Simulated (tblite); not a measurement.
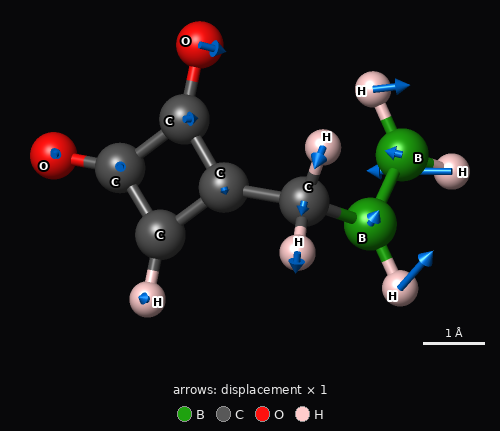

This is a relaxation of C$_{5}$H$_{6}$B$_{2}$O$_{2}$. The starting structure is drawn; blue arrows show the displacements, at their true length. The two geometries are superimposed by the best rigid fit.

The picture is a ball-and-stick view, seen from a free direction.

Computed with tblite, GFN2-xTB geometry optimisation, gas phase. 

### Atoms of which element are displaced furthest, and by how much?

Hydrogen: up to 1.45 Å, against 0.52 Å for oxygen.

### Describe the change and its energy.

After 93 geometry steps the energy has fallen by 1.506 eV. The atom that moves furthest after the best rigid fit is an H atom (1.45 Å). Largest moves by element: H 1.45 Å, O 0.52 Å, B 0.33 Å, C 0.28 Å. Among the contacts that change: C–C 1.391 → 1.546 Å, C–C 1.390 → 1.497 Å, C–C 1.373 → 1.475 Å, C–O 1.255 → 1.197 Å. Bond angles that change, for instance: B–C–H 110.5° → 102.0°, C–B–H 120.0° → 113.4°, H–B–H 120.0° → 114.5°. Groups turn about B–B by about 90°, B–C by about 35°, C–C by about 25°. Cost: 0.59 s on 1 thread of Arm Neoverse V1, with other jobs on the host.
